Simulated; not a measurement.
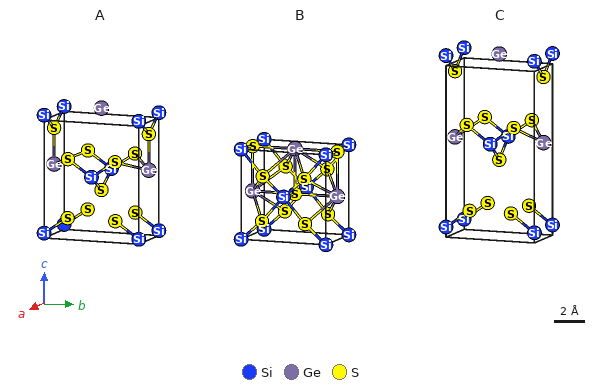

3 geometries from one relaxation of crystalline SiGeS3 (a generated structure, set up in Amm2) (coarse preliminary run), in shuffled order. The picture is a ball-and-stick view of the conventional cell (2 times the calculation's cell), seen slightly off an axis. Lengths and directions refer to the drawn axes.

The calculation used DFT PBE, scalar-relativistic, plane waves, PAW. Settings: plane-wave cutoff 420 eV; k-point mesh 4 × 4 × 4; occupations gaussian; smearing width 0.1 eV; no spin polarisation; cell and atoms relaxed; force threshold 0.04 eV/Å; at most 70 steps.

### Order the frames from highest to lowest energy.

B, A, C. They are steps 0, 16, 32, at +3.401 eV per cell of the calculation, +0.790 eV per cell of the calculation relative to the last. After 29 accepted moves (32 points after the start) the energy has fallen by 3.401 eV per cell of the calculation. Largest force component: 2.1 eV/Å at the start, 0.022 eV/Å at the end. Pressure: 10.57 GPa at the start and 0.17 GPa at the end. At 3 points the geometry stayed and the basis and grid were re-selected for the new cell (energy shift of 0.186 eV per cell of the calculation at most each time). The Ge atom moves most relative to the cell: 0.95 Å along +c. Largest moves by element: Ge 0.95 Å, Si 0.71 Å, S 0.64 Å. The volume changes by +56.2 %, with a 4.359 → 3.430 Å (−21.3 %), b 6.254 → 6.520 Å (+4.3 %), c 6.279 → 11.957 Å (+90.4 %). Among the contacts that change: Ge–S 3.165 → 7.375 Å, S–Si 2.393 → 4.981 Å, Ge–S 3.154 → 5.365 Å, Ge–S 3.114 → 4.582 Å. Bonds break, among them: S–Si (2.39 → 4.98 Å). Bond angles that change, for instance: S–Si–S 173.1° → 103.2°, Si–S–Si 173.1° → 103.2°, S–Si–S 92.3° → 111.1°. The space group stays Amm2 (No. 38).

Timing: the PBE cell relaxation behind this (5 atoms in its input) took 5.2 min on one thread of Intel Xeon at 2.5 GHz (Skylake/Cascade Lake), with a peak memory of 0.41 GiB. The command was `dft run input.yaml --threads 1 --pin off --max-ram 2560MiB --backend cpu --events-out ev --progress --plain --runs-dir out`. The host was shared, so the time is rough. The program was a development build.
